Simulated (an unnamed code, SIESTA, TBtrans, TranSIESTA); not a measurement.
# two Rh(111) faces with their outer planes 3.3 Å apart: electron transport, part 2 of 4

Which level of theory is enough for the transmission of two Rh(111) faces with their outer planes 3.3 Å apart? The current runs along the third cell vector; the first and last atoms are layers of the leads.

SIESTA 5.4.2, TranSIESTA 5.4.2, TBtrans 5.4.2 and the unnamed code; PBE, numerical atomic orbitals (DZP), PseudoDojo norm-conserving files converted to PSML; other levels are named step by step (the session's first sound run).

So far. Step 2 (One principal layer of the lead): SIESTA lists orbital radii in bohr. The longest on the lead's atoms, 7.30 bohr, is 3.86 Å, so two such orbitals overlap up to 7.72 Å; the nearest atoms of layers two apart are 8.98 Å apart. The projectors of the pseudopotentials let the Hamiltonian reach a little farther than the overlap. Step 3 (The junction at zero bias): The open region is not held to a fixed charge; it ends 0.0010 electron over neutrality, which is small.

## 4. Transmission at zero bias

This step: PBE, numerical atomic orbitals (DZP), PseudoDojo norm-conserving files converted to PSML; open system by non-equilibrium Green functions (TBtrans 5.4.2).

T(E) comes from the Green function of the saved Hamiltonian with both leads attached, energy by energy.

File TBT.fdf:

```
TS.Voltage 0 eV
%block TBT.k
  18 0 0 0.0
  0 18 0 0.0
  0 0 1 0.0
%endblock TBT.k
%block TBT.Contour.line
  from -1.02 eV to 1.02 eV
  delta 0.04 eV
  method mid-rule
%endblock TBT.Contour.line
TBT.T.Bulk true
TBT.DOS.Gf true
TBT.T.Eig 0
TBT.Elecs.Eta 0.0001 eV
%include DEV.fdf
```

Launch:

```bash
> OMP_NUM_THREADS=1 mpirun -n 4 tbtrans TBT.fdf > dzp.tbt0.out
```

Numbers of over 12 decimals in the logs are rounded to 6 here.

What it wrote:

```text
[set-up: chosen lines alone; mixer, timer, moment and ruler lines and repeats of a warning are left out throughout]
                           *  WELCOME TO TBtrans  *
reinit: Reading from file TBT.fdf
reinit: System Label: DEV
tbt: Number of transport k-points = 164
tbt: Electronic temperature (reference)             =  300.0000 K
tbt: No applied bias
tbt:           >> Electrodes <<
tbt: >> Left
tbt:   Chemical shift                               =    0.000000 eV
tbt:   Electronic temperature                       =  300.000000 K
tbt:   Electrode self-energy imaginary Eta          =  0.1000E-03 eV
tbt: >> Right
tbt:   Chemical shift                               =    0.000000 eV
tbt:   Electronic temperature                       =  300.000000 K
tbt:   Electrode self-energy imaginary Eta          =  0.1000E-03 eV
ts:              >> TBtrans contour <<
 Left principal cell is perfect!
 Right principal cell is perfect!
Region (6): [A]-device
  [ 4 -- 9 ]
  [ 1 -- 3 ]
  [ 4 -- 6 ]
  [ 10 -- 12 ]
  [ 7 -- 9 ]
Region (3): [TRI] device region
tbt: Estimated file size of DEV.TBT.nc: 7.380 MB
[...]
Currents (ensure entire Fermi function window):
Left -> Right, V [V] / I [A]:  0.00000     V /  0.00000     A
Left -> Right, V [V] / P [W]:  0.00000     V /  0.00000     W
```

Numbers from this step:

```yaml
transmission_at_the_fermi_level: 0.8312
open_channels_of_the_lead: 1.777
conductance: 0.8425 G₀
conductance_per_area: 1.03e15 S/m²
```

One spin. Transmission against energy, zero at the Fermi level:

| energy (eV) | transmission |
| --- | --- |
| -1.000 | 0.591 |
| -0.880 | 0.574 |
| -0.760 | 0.589 |
| -0.640 | 0.682 |
| -0.520 | 0.765 |
| -0.440 | 0.830 |
| -0.400 | 0.828 |
| -0.280 | 0.763 |
| -0.160 | 0.754 |
| -0.040 | 0.830 |
| 0.000 | 0.831 |
| 0.040 | 0.872 |
| 0.160 | 0.842 |
| 0.280 | 0.792 |
| 0.400 | 0.698 |
| 0.520 | 0.618 |
| 0.640 | 0.532 |
| 0.760 | 0.430 |
| 0.880 | 0.401 |
| 1.000 | 0.391 |

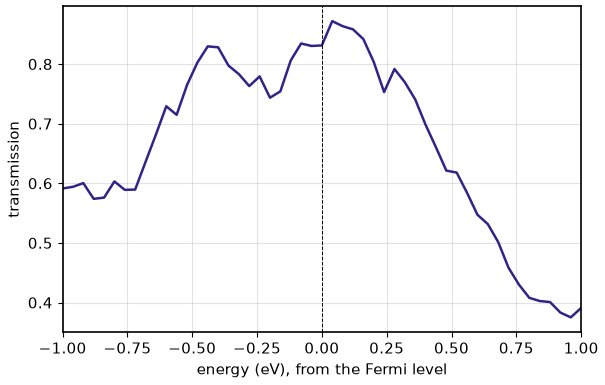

Transmission against energy.

At the mean Fermi level; k in fractions of b1, b2. Transmission by k, the first 40 of 164 rows:

| k1 | k2 | weight | t |
| --- | --- | --- | --- |
| -0.4444 | -4.55e-18 | 0.006173 | 0.8314 |
| -0.3889 | -4.96e-17 | 0.006173 | 1.038 |
| -0.3333 | -2.01e-17 | 0.006173 | 1.504 |
| -0.2778 | -1.22e-17 | 0.006173 | 0.9242 |
| -0.2222 | -2.27e-18 | 0.006173 | 1.006 |
| -0.1667 | -1.01e-17 | 0.006173 | 1.044 |
| -0.1111 | -1.14e-18 | 0.006173 | 0.9803 |
| -0.05556 | -5.68e-19 | 0.006173 | 0.4522 |
| 0 | 0 | 0.003086 | 1.023 |
| 0.5 | 3.40e-17 | 0.003086 | 0.8231 |
| -0.4444 | 0.05556 | 0.006173 | 0.9924 |
| -0.3889 | 0.05556 | 0.006173 | 0.4274 |
| -0.3333 | 0.05556 | 0.006173 | 0.7989 |
| -0.2778 | 0.05556 | 0.006173 | 1.037 |
| -0.2222 | 0.05556 | 0.006173 | 0.9834 |
| -0.1667 | 0.05556 | 0.006173 | 1.034 |
| -0.1111 | 0.05556 | 0.006173 | 1.031 |
| -0.05556 | 0.05556 | 0.006173 | 0.892 |
| 0 | 0.05556 | 0.006173 | 0.4523 |
| 0.05556 | 0.05556 | 0.006173 | 0.4522 |
| 0.1111 | 0.05556 | 0.006173 | 0.892 |
| 0.1667 | 0.05556 | 0.006173 | 1.031 |
| 0.2222 | 0.05556 | 0.006173 | 1.034 |
| 0.2778 | 0.05556 | 0.006173 | 0.9834 |
| 0.3333 | 0.05556 | 0.006173 | 1.033 |
| 0.3889 | 0.05556 | 0.006173 | 0.7989 |
| 0.4444 | 0.05556 | 0.006173 | 0.4278 |
| 0.5 | 0.05556 | 0.006173 | 0.9925 |
| -0.4444 | 0.1111 | 0.006173 | 0.02499 |
| -0.3889 | 0.1111 | 0.006173 | 0.894 |
| -0.3333 | 0.1111 | 0.006173 | 0.8271 |
| -0.2778 | 0.1111 | 0.006173 | 0.8953 |
| -0.2222 | 0.1111 | 0.006173 | 0.6849 |
| -0.1667 | 0.1111 | 0.006173 | 1.027 |
| -0.1111 | 0.1111 | 0.006173 | 1.037 |
| -0.05556 | 0.1111 | 0.006173 | 1.031 |
| 0 | 0.1111 | 0.006173 | 0.9803 |
| 0.05556 | 0.1111 | 0.006173 | 0.892 |
| 0.1111 | 0.1111 | 0.006173 | 0.9802 |
| 0.1667 | 0.1111 | 0.006173 | 1.031 |

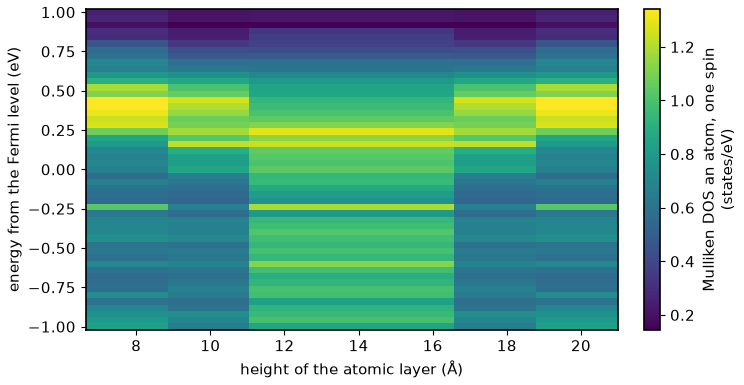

Mulliken DOS an atom, one spin over height of the atomic layer and energy from the Fermi level.

One spin. The open channels of the lead by energy, zero at the Fermi level:

| energy (eV) | open channels of the lead |
| --- | --- |
| -1.000 | 1.88 |
| -0.920 | 1.92 |
| -0.800 | 1.72 |
| -0.720 | 1.68 |
| -0.600 | 1.74 |
| -0.520 | 1.78 |
| -0.400 | 1.85 |
| -0.320 | 1.76 |
| -0.200 | 1.68 |
| -0.120 | 1.74 |
| 0.000 | 1.78 |
| 0.120 | 1.96 |
| 0.200 | 2.02 |
| 0.320 | 2.05 |
| 0.400 | 1.85 |
| 0.480 | 1.68 |
| 0.600 | 1.26 |
| 0.720 | 0.965 |
| 0.800 | 0.946 |
| 0.880 | 0.712 |
| 1.000 | 0.620 |

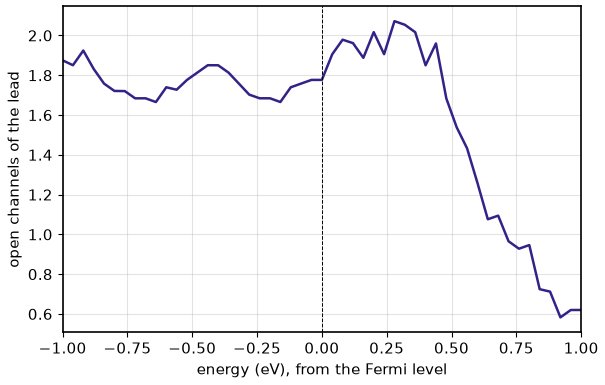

Open channels of the lead, plotted against energy.

One spin; device region. Density of states, device against energy, zero at the Fermi level; read off at these points:

| energy (eV) | density of states, device (states/eV) |
| --- | --- |
| -1.000 | 4.64 |
| -0.960 | 4.95 |
| -0.840 | 3.99 |
| -0.680 | 4.08 |
| -0.600 | 5.02 |
| -0.520 | 4.49 |
| -0.400 | 4.76 |
| -0.240 | 5.76 |
| -0.080 | 4.45 |
| 0.000 | 5.11 |
| 0.080 | 5.04 |
| 0.160 | 6.54 |
| 0.240 | 7.08 |
| 0.400 | 7.01 |
| 0.520 | 6.05 |
| 0.680 | 3.72 |
| 0.840 | 1.78 |
| 1.000 | 1.33 |

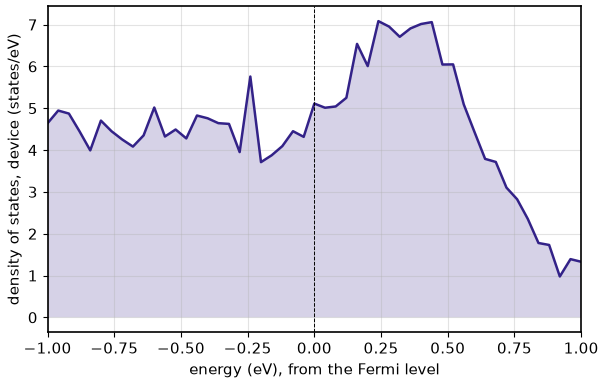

Density of states, device against energy.

The conductance is 0.843 G0. By hand: With G0 = 2e²/h = 77.48 µS, G = 0.843 × 77.48 µS = 65.3 µS, a resistance of 15.3 kΩ a cell. Per area that is a resistance of 9.7e-4 Ω µm², or 0.523 fΩ m² once the contact resistance of the lead's 1.822 channels (thermal mean) is taken off.

## 5. The same cell by plane waves

This step: PBE, plane waves with PAW; transmission by layers (unnamed code).

Plane waves have no basis tied to the atoms, so this run checks the orbital bases from outside. It uses PAW potentials and a periodic cell whose end atoms stand for the leads. Level: PBE, plane waves with PAW; transmission by layers.

File input.yaml:

```yaml
crystal:
  lattice:
    - [2.7082189719, 0.0, 0.0]
    - [1.354109486, 2.3453864287, 0.0]
    - [0.0, 0.0, 27.623766841]
  atoms:
    - { symbol: Rh, position: [0.0, 0.0, 0.0400244388] }
    - { symbol: Rh, position: [0.333333333, 0.333333333, 0.1200733164] }
    - { symbol: Rh, position: [0.666666667, 0.666666667, 0.200122194] }
    - { symbol: Rh, position: [0.0, 0.0, 0.2801710716] }
    - { symbol: Rh, position: [0.333333333, 0.333333333, 0.3602199492] }
    - { symbol: Rh, position: [0.666666667, 0.666666667, 0.4402688269] }
    - { symbol: Rh, position: [0.0, 0.0, 0.5597311731] }
    - { symbol: Rh, position: [0.333333333, 0.333333333, 0.6397800508] }
    - { symbol: Rh, position: [0.666666667, 0.666666667, 0.7198289284] }
    - { symbol: Rh, position: [0.0, 0.0, 0.799877806] }
    - { symbol: Rh, position: [0.333333333, 0.333333333, 0.8799266836] }
    - { symbol: Rh, position: [0.666666667, 0.666666667, 0.9599755612] }
kpoints:
  mp_grid: { grid: [10, 10, 1] }
hamiltonian:
  xc: pbe
scf:
  occupations: { method: fermi_dirac, width: 0.05 }
output:
  transmission: { leads: [[0, 3]], e_range: [-1.0, 1.0], de: 0.04, kmesh: [18, 18] }
  write_potential: true
  write_density: true
  volumetric_format: npy
```

Launch:

```bash
> dft run input.yaml --threads 4 --pin off --max-ram 7168MiB --backend cpu --events-out ev --progress --plain --runs-dir out
```

What it wrote:

```text
Engine: dft, x86_64-unknown-linux-gnu
Pseudopotentials: kind: paw
Pseudopotential: Rh, paw, valence charge 17, recommended cutoff 420 eV (normal), Rh.paw
Functional definition: PBE
  parameter kappa = 0.804
  parameter beta = 0.066725
  exchange = pbe_x(kappa = kappa, mu = beta*pi^2/3)
  correlation = pbe_c(beta = beta)
Crystal: 12 atoms, lattice volume = 175.461 Å³
Basis set: ecut = 420 eV, 3483 PW (Γ)
Bands: 123, of which v1, the nominal top of the filled ones, is band 102 counted from 1 (101 counted from 0)
Symmetry: 12 space group operations
Space group: P-3m1 (ITA 164), of the structure as read, at distance tolerance 5.6e-5 Å
k-points: 14 of 100
Non-local potential: Rh, projectors of the file, l = 0: 3, l = 1: 2, l = 2: 2, l = 3: 1
PAW form: soft (Blöchl's): semilocal exchange-correlation on the pseudo side does not see the compensation charge
PAW one-centre angular grid: Rh, 590 points (default); XC on 64 Gauss nodes
Initial density: superposition of atomic densities (neutral atoms: chi_scale 0, normalization atom), corrected by the library's trained network
Initial wavefunctions: pseudopotential atomic-orbital guess
Functional: x = pbe(κ = 0.804, μ = 0.219515), c = pbe(β = 0.066725)
SCF iter   1: F=—  HF=-76833.674134 eV  |F-HF|=—  |Δ(HF+E_count)|=         —  Δρ=8.89e-3  dr2=1.24e0  ethr=1.77e-3  ⟨swp⟩=5.4  Hψ=5440  notcnv=0  defer=40
preconditioner: auto → Kerker (q_TF=auto, 2.798 Å⁻¹)  [metal: Δε(μ)=0.015 eV  Ē_g=6.118 eV  σ=0.050 eV  W_gap=0.07  n_scr=66 (ndim 8)  ℏωp=29.1 eV  f_vac=0.001  D(μ)=18.52/eV (n_scr^D=224)]
SCF iter   2: F=—  HF=-76833.670773 eV  |F-HF|=—  |Δ(HF+E_count)|=   3.36e-3  Δρ=3.54e-3  dr2=2.53e-1  ethr=6.07e-4  ⟨swp⟩=1.0  Hψ=1988  notcnv=0  defer=51
SCF iter   3: F=—  HF=-76833.669048 eV  |F-HF|=—  |Δ(HF+E_count)|=   1.73e-3  Δρ=8.54e-4  dr2=1.87e-2  ethr=1.24e-4  ⟨swp⟩=1.0  Hψ=1664  notcnv=0  defer=51
SCF iter   4: F=—  HF=-76833.668481 eV  |F-HF|=—  |Δ(HF+E_count)|=   5.67e-4  Δρ=3.10e-4  dr2=2.80e-3  ethr=9.15e-6  ⟨swp⟩=1.0  Hψ=1664  notcnv=0  defer=51
SCF iter   5: F=—  HF=-76833.668435 eV  |F-HF|=—  |Δ(HF+E_count)|=   4.61e-5  Δρ=1.05e-4  dr2=9.30e-5  ethr=1.37e-6  ⟨swp⟩=1.5  Hψ=1681  notcnv=0  defer=51
SCF iter   6: F=—  HF=-76833.669063 eV  |F-HF|=—  |Δ(HF+E_count)|=   6.28e-4  Δρ=5.07e-5  dr2=1.34e-5  ethr=4.56e-8  ⟨swp⟩=2.0  Hψ=2001  notcnv=0  defer=51
SCF iter   7: F=—  HF=-76833.669063 eV  |F-HF|=—  |Δ(HF+E_count)|=   2.74e-7  Δρ=1.59e-5  dr2=1.62e-6  ethr=6.57e-9  ⟨swp⟩=1.4  Hψ=1674  notcnv=0  defer=51
SCF iter   8: F=—  HF=-76833.669063 eV  |F-HF|=—  |Δ(HF+E_count)|=   6.98e-8  Δρ=4.97e-6  dr2=1.96e-7  ethr=7.92e-10  ⟨swp⟩=2.0  Hψ=2084  notcnv=0  defer=51
SCF iter   9: F=-76833.669063 eV  HF=-76833.669063 eV  |F-HF|=1.63e-8  |Δ(HF+E_count)|=   1.00e-8  Δρ=1.50e-6  dr2=1.84e-8  ethr=4.90e-11  ⟨swp⟩=7.1  Hψ=3803  notcnv=0
SCF 1 converged in 9 iterations: F = -76833.669063 eV  dr2 = 1.84e-8
  greatest PAW one-centre occupation: 1.000 electrons in one spin orbital (limit 2), on the Rh atom at site 9 (counted from 0), in its partial waves of l = 0
transmission: 182 of 1813 steps passed
transmission: 363 of 1813 steps passed
[...]
transmission: 1813 of 1813 steps passed
SCF converged after 9 iterations
Free energy (F): -76833.669063 eV
Harris-Foulkes:  -76833.669063 eV  (|F-HF|=1.63e-8)
Internal energy: -76833.516134 eV  (E = F + TS)
E sigma→0 (E₀):  -76833.592599 eV
Entropy (-TS):   -0.152930 eV (-12.744 meV/atom)
Fermi energy:    20.727249 eV
--- Per-component energies (eV) ---
  E_band       = -1335.270180
  E_kinetic    = 6868.867591
  E_local      = -23844.741047  (includes V_loc(G=0)·N_el)
  E_nonlocal   = 4256.785411
  E_hartree    = 8986.798809
  E_xc         = -2658.107301
  E_vxc        = -3336.394660  (∫ρ·V_xc dr)
  E_paw        = -43043.035899  (= ΣΔE_a)
  E_vpaw       = -3253.394764  (= ΣTr[D̂ρ^β])
  E_aug_tail   = 0.010491  (compensation charges beyond the density's cutoff)
  E_ewald      = -27400.094186
  E_smearing   = -0.152930  (= −TS)
  E_closure    = 0.000000  (closes the sum)
  Σ components = -76833.669063   (vs F -76833.669063, Δ=0.00e0)
--- Band table (eV; the first three rows and the last of 14) ---
  k-point 0: bands = [... 98 lower, 19.7043, 19.7227, 19.7227, 19.7854, 19.7854, 19.9510, 19.9510, 20.1888, ... 17 higher]
  k-point 1: bands = [... 98 lower, 19.4406, 19.5895, 19.6182, 19.6301, 19.7794, 19.7851, 19.9017, 19.9556, ... 17 higher]
  k-point 2: bands = [... 98 lower, 19.2967, 19.3925, 19.4629, 19.6526, 19.7891, 19.8179, 19.9868, 20.1431, ... 17 higher]
  k-point 13: bands = [... 98 lower, 20.5794, 20.8275, 20.9473, 20.9905, 20.9950, 21.0829, 21.0902, 21.0957, ... 17 higher]
--- Transmission ---
  basis      : 55 plane waves across, 49 finite elements along
  points     : 37, standing for a mesh of 18 x 18
  energies   : 51 from -1.000000 to 1.000000 eV about the Fermi level, 0.040000 eV apart; the leads are filled to 0.000000 eV, and channels, transmission and decay are at 0.000000 eV
  crystal 0  : Rh3, at the sites [0, 3], period 6.6338 Å, over 26.54 Å; its Hamiltonian steps by up to 1205.2 meV: too much for a lead, lay more layers or, if its atoms are ordered, name the step of that order
    offset         : up to 0.0000 Å between an atom of the period and one for which it stands
    channels       : 1.777778e0 a spin
    conductance    : none, the energies end too early or step too widely for 300 K: set another output.transmission.e_range or a lower de, or, where they end at an eighth of basis.ecutwfc, a higher one
  junction   : crystal 0 to crystal 0, 0.70 to 21.69 Å
    transmission   : 8.553866e-1 a spin
    conductance    : none, the energies end too early or step too widely for 300 K: set another output.transmission.e_range or a lower de, or, where they end at an eighth of basis.ecutwfc, a higher one
```

Elapsed: 48 s, on 4 threads; peak memory 1 GiB.

In the SCF lines HF is the Harris–Foulkes energy and dr2 the Hartree energy of the density residual, in eV; the loop may stop once dr2 is under the threshold and the program's other checks hold. Hψ counts applications of the Hamiltonian.

Numbers from this step:

```yaml
free_energy: -76833.6691 eV
transmission_at_the_fermi_level: 0.8554
```

One spin. The transmission by energy, zero at the Fermi level:

| energy (eV) | transmission |
| --- | --- |
| -1.000 | 0.580 |
| -0.920 | 0.616 |
| -0.800 | 0.597 |
| -0.600 | 0.706 |
| -0.440 | 0.830 |
| -0.400 | 0.805 |
| -0.200 | 0.737 |
| 0.000 | 0.855 |
| 0.120 | 0.876 |
| 0.200 | 0.808 |
| 0.400 | 0.698 |
| 0.600 | 0.555 |
| 0.800 | 0.432 |
| 1.000 | 0.396 |

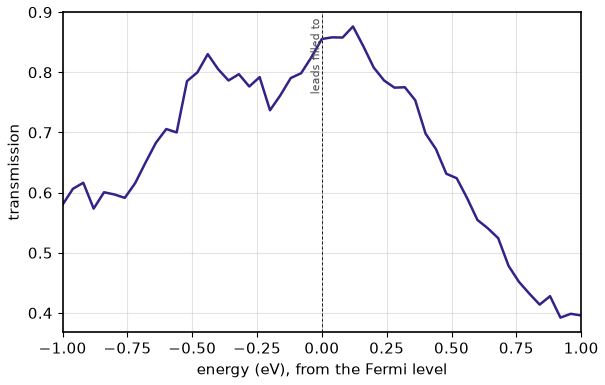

Transmission, plotted against energy.

One spin. The open channels of the lead by energy, zero at the Fermi level:

| energy (eV) | open channels of the lead |
| --- | --- |
| -1.000 | 1.84 |
| -0.920 | 1.89 |
| -0.800 | 1.69 |
| -0.720 | 1.67 |
| -0.600 | 1.67 |
| -0.520 | 1.78 |
| -0.400 | 1.81 |
| -0.320 | 1.74 |
| -0.200 | 1.63 |
| -0.120 | 1.69 |
| 0.000 | 1.78 |
| 0.120 | 1.96 |
| 0.200 | 1.94 |
| 0.320 | 2.04 |
| 0.400 | 1.85 |
| 0.480 | 1.69 |
| 0.600 | 1.39 |
| 0.720 | 0.966 |
| 0.800 | 1.01 |
| 0.880 | 0.824 |
| 1.000 | 0.639 |

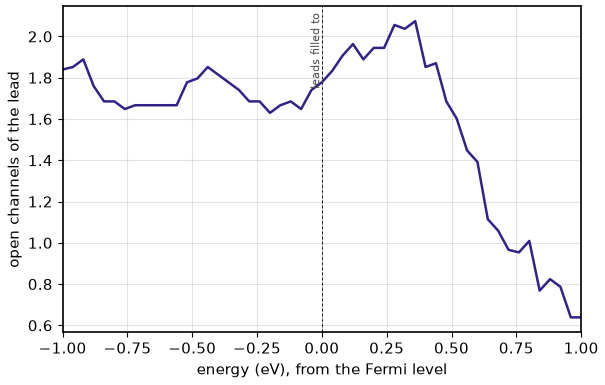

Open channels of the lead against energy.

The transmission at the Fermi level is 0.855.

At the Fermi level the transmission is 0.855.

(Continued in part 3 of 4.)

[Logs are printed without paths, hosts, clocks, repeated set-up lines and the standing remarks that a program may print on its own settings, such as how far it seeks lower states.]

[Hosts, paths, dates, database ids (printed as entryN), source tags and the programs' standing remarks are cut or masked in the printed files.]

[The hand estimate by Mott's formula is printed only where it lies within 25 % of the full integral.]
